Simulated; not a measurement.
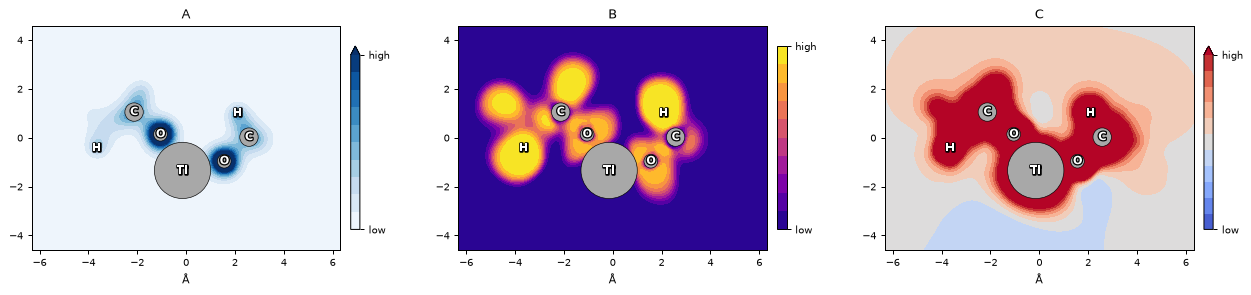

C6H14Cl2O2Ti: 3 fields on the plane of atoms O4, Ti5 and O8, with unlabelled colour scales. Grey discs cover the atomic cores.

Geometry: PBE0-D4/def2-TZVP.

Computed with RKS PBE0-D4/def2-TZVPP.

Question: The panels show electron density, electron localisation function and electrostatic potential in some order. Assign them.

Answer: Panel A: electron density. Panel B: electron localisation function. Panel C: electrostatic potential (strongly positive close to the atoms, with negative regions outside electron-rich atoms). From the grid: C–O (1.41 Å): ρ is about 2 e/Å³ halfway, with its minimum of 1.7 e/Å³ about 0.5 Å from C; the ELF peaks at about 0.90 between the atoms (a polar covalent bond). Ti–O (1.74 Å): ρ is about 1.1 e/Å³ halfway; the ELF peaks at about 0.80 in the valence shell of O, 0.5 Å from its nucleus, and drops to about 0.20 between the two atoms.

Run time: the PBE0-D4/def2-TZVPP single point behind this (25 atoms in its input) took 8 s (wall time) on one NVIDIA H100 GPU, with 11 threads of AMD EPYC 7R13. The host was shared, so the time is rough. The program was a development build.
